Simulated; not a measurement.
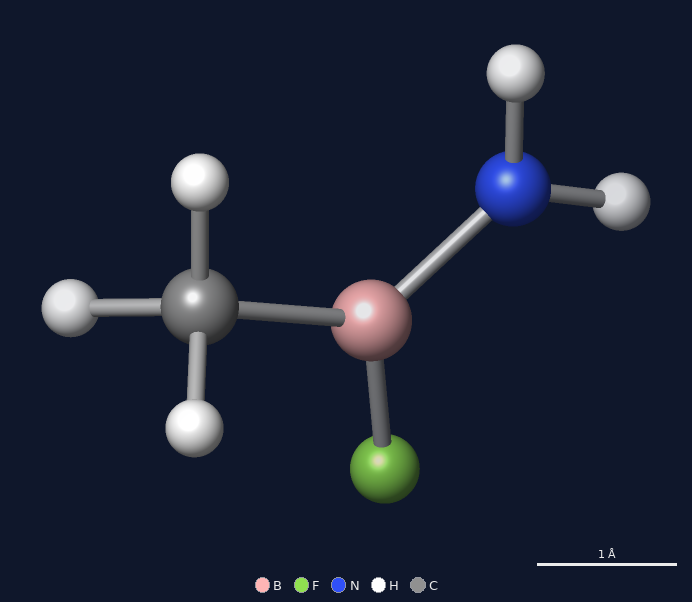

The picture shows the input geometry.

Input:

```yaml
crystal:
  periodic: [false, false, false]
  atoms:
    - {symbol: B, position_ang: [0.059130, -0.047750, 0.540324]}
    - {symbol: F, position_ang: [0.130447, 0.352159, 1.825061]}
    - {symbol: N, position_ang: [0.221826, -1.412587, 0.293710]}
    - {symbol: H, position_ang: [0.385038, -2.078071, 1.029818]}
    - {symbol: C, position_ang: [-0.196345, 1.029832, -0.567582]}
    - {symbol: H, position_ang: [0.186335, -1.809032, -0.627217]}
    - {symbol: H, position_ang: [0.588521, 1.791905, -0.541409]}
    - {symbol: H, position_ang: [-1.137460, 1.553732, -0.374582]}
    - {symbol: H, position_ang: [-0.237492, 0.619810, -1.578222]}
basis:
  gaussian: {orbitals: def2-SVP}
hamiltonian: {xc: pbe0, dispersion: d4}
neb:
  images: 4
  climbing: false
  max_iterations: 60
  initial_path: idpp
  spring: 10.0
  final_atoms:
    - {symbol: B, position_ang: [-0.011454, -0.257409, -0.471982]}
    - {symbol: F, position_ang: [0.367393, -0.804663, 2.606091]}
    - {symbol: N, position_ang: [0.187268, -1.425074, -0.077795]}
    - {symbol: H, position_ang: [0.307323, -1.025561, 1.692066]}
    - {symbol: C, position_ang: [-0.248129, 1.204198, -0.844453]}
    - {symbol: H, position_ang: [0.320973, -2.410170, -0.088761]}
    - {symbol: H, position_ang: [0.593854, 1.822961, -0.527379]}
    - {symbol: H, position_ang: [-1.152365, 1.582223, -0.363027]}
    - {symbol: H, position_ang: [-0.364861, 1.313496, -1.924862]}
```

Command:

```sh
dft run in.yaml --threads 2 --pin off --events-out ev --progress --plain --max-ram 4352MiB
```

Output (its end):

```
mean field -5990.97130449 eV, -220.1641346140 hartree, gradient 2.8e-6 eV, S^2 0.000000; 0 other end points of the search recorded, 0 dependent functions left out
the calculation of the forces begins
reference -5990.97132824 eV, -220.1641354868 hartree; 16, 16 occupied and 65, 65 virtual orbitals, 903 factors
NEB iter  22: max|band force component| = 4.634e-2 eV/Å  barrier→ = 2.8166 eV  barrier← = 0.0000 eV  highest movable image's point: of a kind that is not told: the force calls were inconclusive, a negative curvature could not be distinguished from the path's own, the only one lies far off the path, or fixed occupations may fill a level only in part  Δτ_max = 0.0000 Å  (596 SCF iters)
Total energy: -5991.19984140 eV, -220.1725331902 hartree
Atom 0 at    -0.000234    -0.317149    -0.434250 Å, force    -0.058780     0.396848    -0.050157 eV/Å
Atom 1 at     0.329779    -0.451403     2.694745 Å, force    -0.020365    -0.022490    -0.235110 eV/Å
Atom 2 at     0.204236    -1.420385     0.112902 Å, force     0.038509    -0.238195     0.062243 eV/Å
Atom 3 at     0.288403    -0.790910     1.816754 Å, force     0.011343     0.035487     0.162017 eV/Å
Atom 4 at    -0.246258     1.079815    -0.999060 Å, force     0.025121    -0.139015     0.062641 eV/Å
Atom 5 at     0.348908    -2.396577     0.233451 Å, force     0.050880    -0.297698     0.104864 eV/Å
Atom 6 at     0.583116     1.745844    -0.752319 Å, force     0.225380     0.170982     0.066446 eV/Å
Atom 7 at    -1.163005     1.505678    -0.586105 Å, force    -0.246716     0.106164     0.111387 eV/Å
Atom 8 at    -0.344945     1.045084    -2.086217 Å, force    -0.025372    -0.012083    -0.284331 eV/Å
Dipole moment:    -0.075210     0.015527    -0.733865 e Å
```

The run converged.

Timing: the run behind this (9 atoms in its input) took 2.3 min of wall time on 2 threads of Arm Neoverse V1. The host was shared, so the time is rough. The program was a development build.
